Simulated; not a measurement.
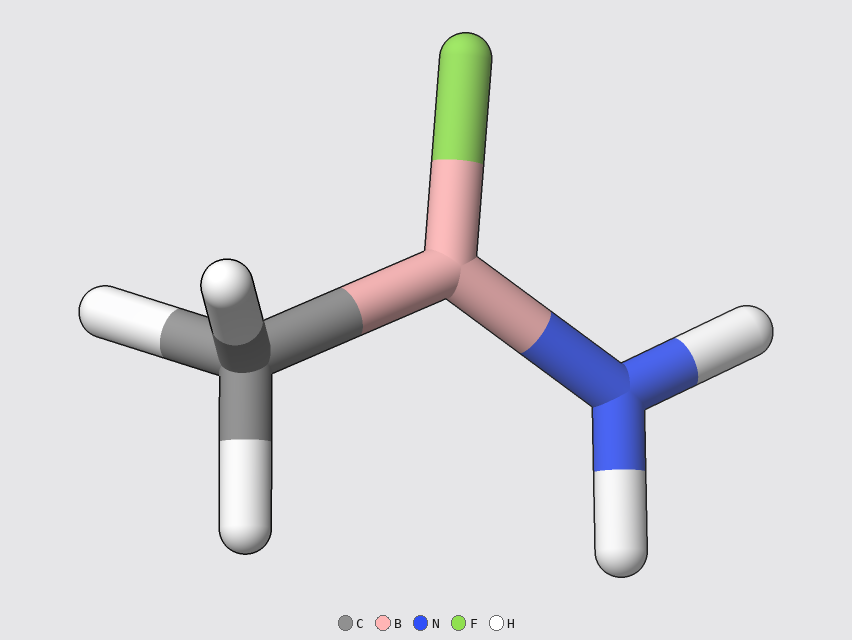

The structure as it stands in the input.

The calculation was set up as follows.

```yaml
crystal:
  periodic: [false, false, false]
  atoms:
    - {symbol: C, position_ang: [-0.428412, 0.964700, -0.538980]}
    - {symbol: B, position_ang: [0.098211, -0.482266, -0.251414]}
    - {symbol: N, position_ang: [0.546175, -0.928062, 0.993805]}
    - {symbol: F, position_ang: [0.128524, -1.370898, -1.263783]}
    - {symbol: H, position_ang: [0.176615, 1.438372, -1.318136]}
    - {symbol: H, position_ang: [-0.424046, 1.616293, 0.336622]}
    - {symbol: H, position_ang: [-1.450389, 0.924323, -0.927963]}
    - {symbol: H, position_ang: [0.878707, -1.865227, 1.143736]}
    - {symbol: H, position_ang: [0.563114, -0.343534, 1.809012]}
basis:
  gaussian: {orbitals: def2-SVP}
hamiltonian: {xc: {name: r2SCAN}, dispersion: d4}
md: {timestep: 1 fs, n_steps: 50, ensemble: nve, temperature: 1500, initial_velocities: maxwell_boltzmann, seed: 987}
```

It was started with:

```sh
dft run in.yaml --threads 2 --pin off --events-out ev --progress --plain --max-ram 22528MiB --backend cpu
```

Result (its end):

```
mean field -5996.50887976 eV, -220.3676367515 hartree, gradient 1.8e-5 eV, S^2 0.000000; 1 other end points of the search recorded, 0 dependent functions left out
the calculation of the forces begins
reference -5996.50888860 eV, -220.3676370764 hartree; 16, 16 occupied and 65, 65 virtual orbitals, 922 factors
md step    50: t =    50.00 fs  T =   654.1 K  F+E_penalty+E_count = -5996.53749613 eV  E_kin = 0.591818 eV  conserved = -5995.94567856 eV  (28 SCF iters, 3 dispersion substeps)
Total energy: -5996.53750497 eV, -220.3686887087 hartree
Atom 0 at    -0.448234     0.939517    -0.593627 Å, force     0.101232     1.312424     0.391707 eV/Å
Atom 1 at     0.037162    -0.522488    -0.206176 Å, force    -0.175433     0.540785    -1.601853 eV/Å
Atom 2 at     0.532874    -0.911896     1.057539 Å, force     1.692316    -3.093928     1.077582 eV/Å
Atom 3 at     0.162144    -1.337218    -1.311425 Å, force     0.281642    -0.217415     1.381471 eV/Å
Atom 4 at    -0.116208     1.381453    -1.586572 Å, force    -0.570556    -1.184258     0.499479 eV/Å
Atom 5 at     0.245504     1.509121     0.061722 Å, force    -0.713342     0.484630     0.359985 eV/Å
Atom 6 at    -1.532571     1.254292    -0.419318 Å, force     1.271949    -0.378180     0.006307 eV/Å
Atom 7 at     1.090881    -1.841439     1.098722 Å, force    -1.408775     1.789913    -0.579770 eV/Å
Atom 8 at     0.498459    -0.661205     2.067037 Å, force    -0.479034     0.746029    -1.534909 eV/Å
Dipole moment:     0.124319     0.008593     0.561552 e Å
```

Self-consistency was reached.

Timing: the calculation behind this (9 atoms in its input) took 62 s of wall time on 2 threads of AMD EPYC 7R13. The host was shared, and the program was a development build.
